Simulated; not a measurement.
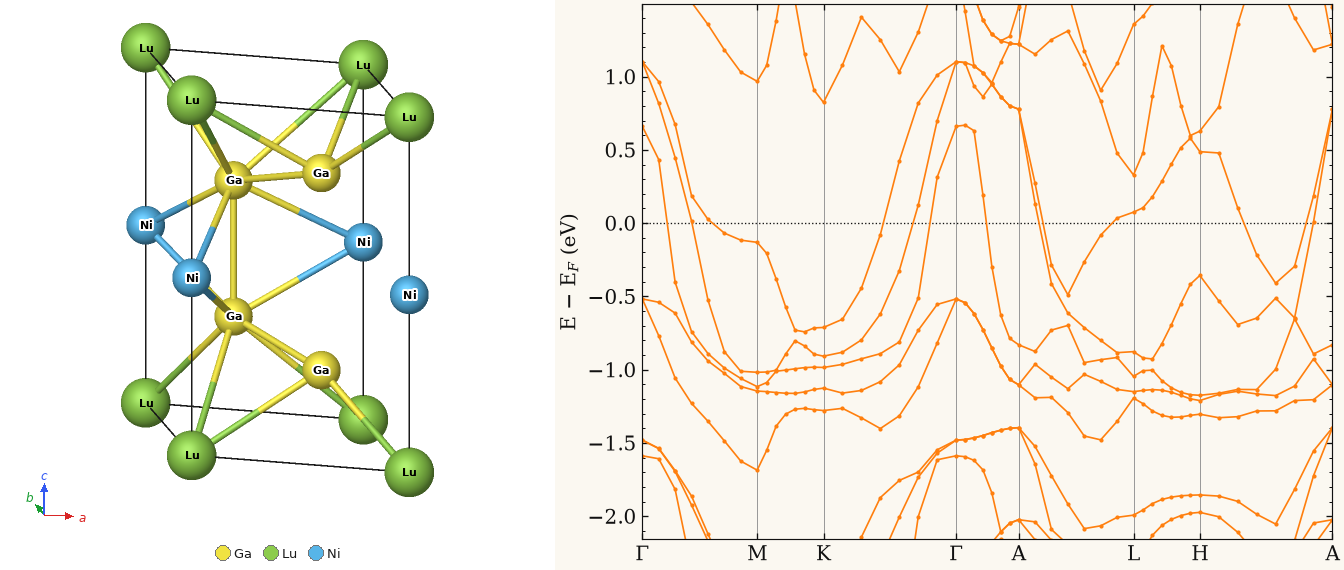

Band structure, beside the structure. Energies are counted from the Fermi level. The path runs straight from each named point to the next.

System: LuGa4Ni, space group P-6m2, 6 atoms in the cell, a structure borrowed from another compound.

DFT with r2SCAN, PAW plane waves, no spin polarisation, 7×7×4 k mesh, 500 eV cutoff, cold smearing of 0.063 eV.

Q: Does this material conduct, going by its bands?

A: A metal: 3 bands cross the Fermi level along this path.

Q: Which levels at Γ lie nearest to the Fermi level?

A: At Γ the nearest levels lie 0.52 eV below and 0.66 eV above the Fermi level.

The run has no spin polarisation, so a magnetic state may lie lower. The structure was built from a prototype or by substitution, so it need not be a known phase. The atoms aren't at rest in this cell (largest force 0.5 eV/Å), so the relaxed material can differ. Spin-orbit coupling is left out, which matters for Lu.

Run time: the run behind this (6 atoms in its input) took 2.5 min on one thread (processor not recorded). The program was a development build.
